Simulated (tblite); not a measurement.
**Frequency calculation of CH3Cl2FSi**

The run: frequency calculation of CH3Cl2FSi, SMILES FC[SiH](Cl)Cl. Method and program: GFN2-xTB, R-SCC (tblite 0.8.0).

The geometry was optimised with GFN2-xTB.

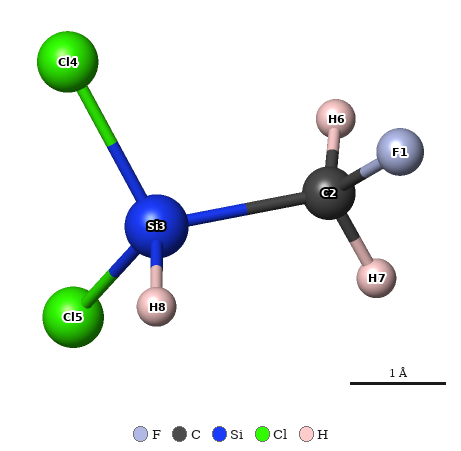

The input geometry (ball-and-stick view, seen at a tilt; atoms are numbered from 1 in the order of the input).

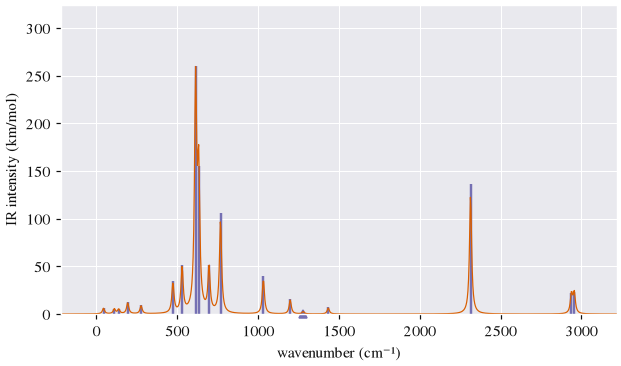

Harmonic infrared spectrum, unscaled: sticks (degenerate modes added up, dark ones marked on the axis) with a Lorentzian envelope of 16 cm⁻¹ full width, scaled to the tallest stick. 18 modes from 45 to 2955 cm⁻¹, none imaginary. The strongest line is at 614 cm⁻¹ (260 km/mol).

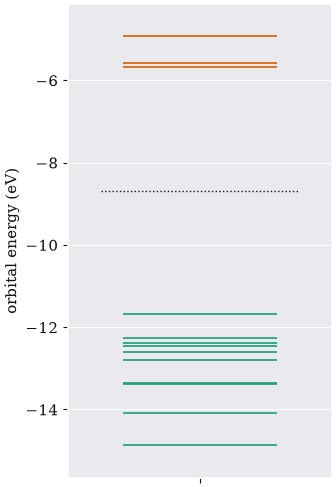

Orbital energies near the frontier; the dotted line parts filled from empty levels, and levels within 0.02 eV of each other stand side by side. Highest filled −11.67 eV, lowest empty −5.69 eV, 5.98 eV apart.

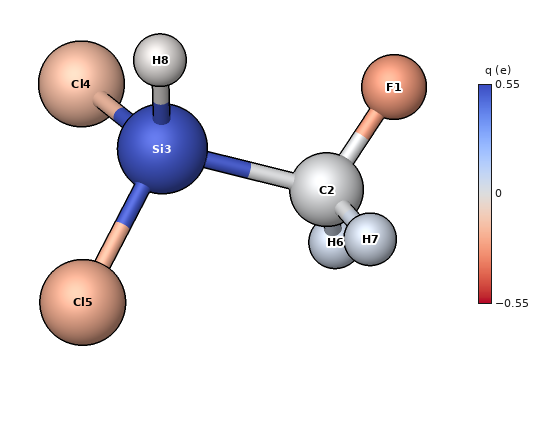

Mulliken charges, as the colour of each atom (ball-and-stick view, seen at a tilt; atoms are numbered from 1 in the order of the input). By element: F −0.26, C +0.01, Si +0.52, Cl −0.20 to −0.16 and H −0.01 to +0.06 e.

The input that produced these results follows, with the program's output.

Input (job.py)
```python
import json
import numpy as np
from tblite.interface import Calculator
from ase.data import atomic_masses

symbols = ["F", "C", "Si", "Cl", "Cl", "H", "H", "H"]
numbers = np.array([9, 6, 14, 17, 17, 1, 1, 1])
positions = np.array([  # bohr
    [0.640763, -1.679362, 3.290873],
    [0.850976, 0.356833, 1.678583],
    [-0.630382, -0.416730, -1.551613],
    [-4.400728, -0.564473, -1.220807],
    [0.395548, 2.402532, -3.900459],
    [-0.073958, 1.945099, 2.628516],
    [2.869954, 0.773690, 1.538394],
    [0.347827, -2.817589, -2.463487],
])

calc = Calculator("GFN2-xTB", numbers, positions, charge=0, uhf=0)
calc.set("verbosity", 0)
calc.set("accuracy", 0.1)
res = calc.singlepoint()
h = 0.002  # bohr
n = positions.size
H, D = np.zeros((n, n)), np.zeros((n, 3))
for a in range(n):
    g, d = [], []
    for sign in (1, -1):
        x = positions.ravel().copy()
        x[a] += sign * h
        calc.update(x.reshape(-1, 3))
        y = calc.singlepoint()
        g.append(y.get('gradient').ravel())
        d.append(y.get('dipole'))
    H[a], D[a] = (g[0] - g[1]) / (2 * h), (d[0] - d[1]) / (2 * h)
mass = np.repeat(atomic_masses[numbers], 3)
H = (H + H.T) / 2 / np.sqrt(np.outer(mass, mass))
# project out translations and rotations
com = positions - atomic_masses[numbers] @ positions / atomic_masses[numbers].sum()
T = [np.tile(v, len(numbers)) for v in np.eye(3)] + [np.cross(com, v).ravel() for v in np.eye(3)]
U, sv, _ = np.linalg.svd((np.array(T) * np.sqrt(mass)).T)
Q = U[:, (sv > 1e-3 * sv.max()).sum():]
w, V = np.linalg.eigh(Q.T @ H @ Q)
freq = np.sign(w) * np.sqrt(np.abs(w)) * 5140.487
inten = (((Q @ V).T / np.sqrt(mass)) @ D) ** 2
inten = inten.sum(axis=1) * 974.88
print(f"E = {res.get('energy'):.8f} Eh, max gradient {np.abs(res.get('gradient')).max():.2e} Eh/bohr")
print("mode   frequency/cm^-1   IR/(km/mol)")
for i, (v, s) in enumerate(zip(freq, inten), 1):
    print(f"{i:4d} {v:14.2f} {s:14.3f}")
zpe = freq[freq > 0].sum() / 2 / 219474.63
print(f"imaginary modes: {(freq < -10).sum()}, zero-point energy {zpe:.6f} Eh = {zpe * 627.5095:.4f} kcal/mol")
out = {k: np.asarray(res.get(k)).tolist() for k in ("energy", "gradient", "charges", "dipole", "orbital-energies", "orbital-occupations")}
out.update(symbols=symbols, positions=(positions * 0.529177210903).tolist(), frequencies=freq.tolist(), intensities=inten.tolist(), zpe=zpe)
json.dump(out, open("results.json", "w"))
```

Run as:
```bash
python job.py
```

Output
```
E = -19.31071760 Eh, max gradient 2.63e-05 Eh/bohr
mode   frequency/cm^-1   IR/(km/mol)
   1          45.15          6.493
   2         112.01          5.621
   3         139.09          5.212
   4         194.72         12.713
   5         277.62          9.095
   6         474.29         34.360
   7         531.08         51.070
   8         614.39        259.793
   9         633.17        155.359
  10         697.48         51.247
  11         768.60        106.114
  12        1033.34         39.564
  13        1199.35         15.924
  14        1279.82          2.597
  15        1434.72          6.912
  16        2314.20        136.443
  17        2938.05         22.521
  18        2955.20         23.630
imaginary modes: 0, zero-point energy 0.040192 Eh = 25.2209 kcal/mol
```

Key numbers

| quantity | value |
| --- | --- |
| outcome | converged |
| total energy | −19.310718 hartree |
| basis functions | 38 |
| largest force | 0.002 eV/Å |
| HOMO | −11.67 eV |
| LUMO | −5.69 eV |
| zero-point energy | 0.040192 hartree |
| dipole moment | 1.16 D |
| wavenumbers, lowest and highest | 45 and 2955 cm⁻¹ |
| hardware | 1 thread of Arm Neoverse V1, 24 GiB of memory available, shared host |
| peak memory | 0.069 GiB |

Notes

Settings chosen away from the usual ones: displacement.

Time and hardware: the tblite run behind this (8 atoms in its input) needed 0.44 s on one thread of Arm Neoverse V1. The machine was shared, so the time is rough.
